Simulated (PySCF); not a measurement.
## Electronic structure of C₅H₄OW (charge +2, triplet) in real space

```yaml
atoms:
  - { symbol: W, position_ang: [-0.4300, 0.4269, -0.1875] }
  - { symbol: C, position_ang: [0.9872, 0.4432, 1.1835] }
  - { symbol: C, position_ang: [0.0580, 0.9716, 2.2159] }
  - { symbol: C, position_ang: [-0.9031, -0.0249, 2.2389] }
  - { symbol: C, position_ang: [-0.3677, -0.9579, 1.2146] }
  - { symbol: H, position_ang: [2.0709, 0.1957, 1.2519] }
  - { symbol: H, position_ang: [0.1257, 1.9286, 2.7679] }
  - { symbol: H, position_ang: [-1.8444, -0.1131, 2.8146] }
  - { symbol: H, position_ang: [-0.0795, -2.0301, 1.2986] }
  - { symbol: C, position_ang: [0.2852, -0.2962, -2.1010] }
  - { symbol: O, position_ang: [0.7308, -0.7399, -3.0473] }
```

Core potentials replace the inner electrons of W.

All numbers below come from UKS BP86, W def2-SVP with ECP60, C def2-SVP, H def2-SVP, O def2-SVP; non-relativistic Hamiltonian with scalar-relativistic core potentials where named; density fitting in PySCF.

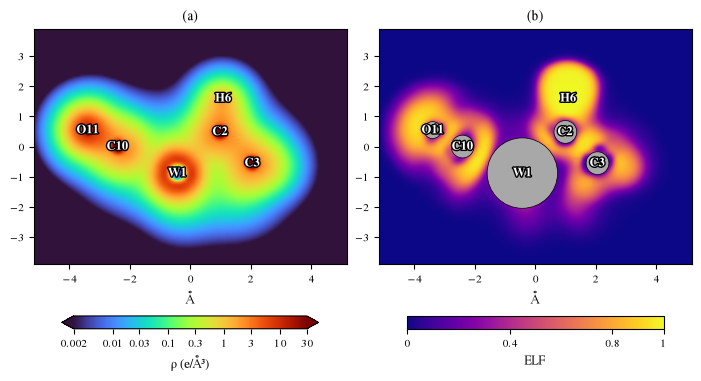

Figure 1. (a) electron density; (b) ELF on the plane of atoms W1, C2 and C3. Grey discs cover the atomic cores in the ELF map.

> Describe what can be read from this map.

The plane passes through W, C, H and O nuclei. C–O (1.14 Å): ρ at the midpoint is about 4 e/Å³; the ELF peaks at about 0.85 between the atoms; a multiple bond. C–W (1.97 Å): ρ at the midpoint is about 1.1 e/Å³; the ELF peaks at about 0.80 in the valence shell of C, 0.6 Å from its nucleus, and is about 0.45 at the midpoint. C–H (1.11 Å): the density is about 2 e/Å³ at the midpoint; the ELF climbs to about 1 towards the hydrogen, as it does in any bond to H; an ordinary covalent bond to hydrogen. C–C (1.49 Å): the density is about 1.8 e/Å³ at the midpoint; the ELF peaks at about 0.95 between the atoms: localised, covalent bonding. C–W (2.17 Å): ρ is about 0.66 e/Å³ halfway; the ELF peaks at about 0.95 in the valence shell of C, 0.7 Å from its nucleus, and is about 0.25 at the midpoint. The ELF also peaks beside O11, away from the bonds: non-bonding electrons, paired or unpaired.

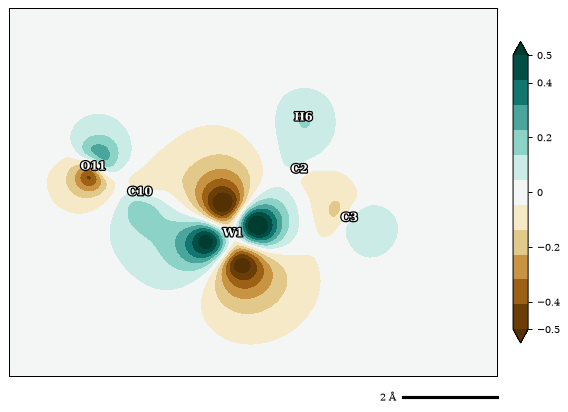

Figure 2. The HOMO−1 (α) on the plane of atoms W1, C2 and C3 (values in Å⁻³ᐟ²; the overall sign is arbitrary).

> Where does this orbital lie, and at what energy?

Its weight (Hirshfeld) is mainly on W1 (about 75 %) and C10 (about 5 %). Its energy is −16.67 eV.

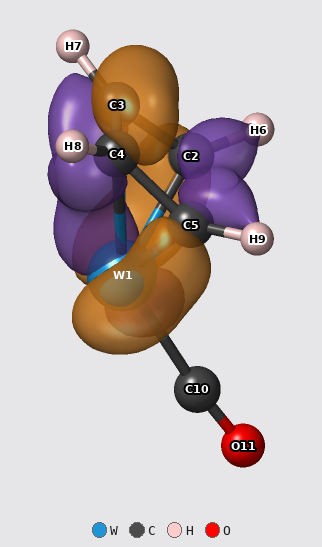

Figure 3. The HOMO (β) at ±0.15 Å⁻³ᐟ² (orange and purple are the two phases), seen at an oblique angle.

> Describe this orbital and give its energy.

By Hirshfeld shares it lies mainly on W1 (about 35 %), C3 (about 15 %), C4 (about 15 %), C2 (about 15 %) and C5 (about 15 %). Its energy is −16.68 eV.

Run time: the PySCF run behind this (11 atoms in its input) took 34 s on 4 threads of Arm Neoverse V2. The host was shared with other jobs.
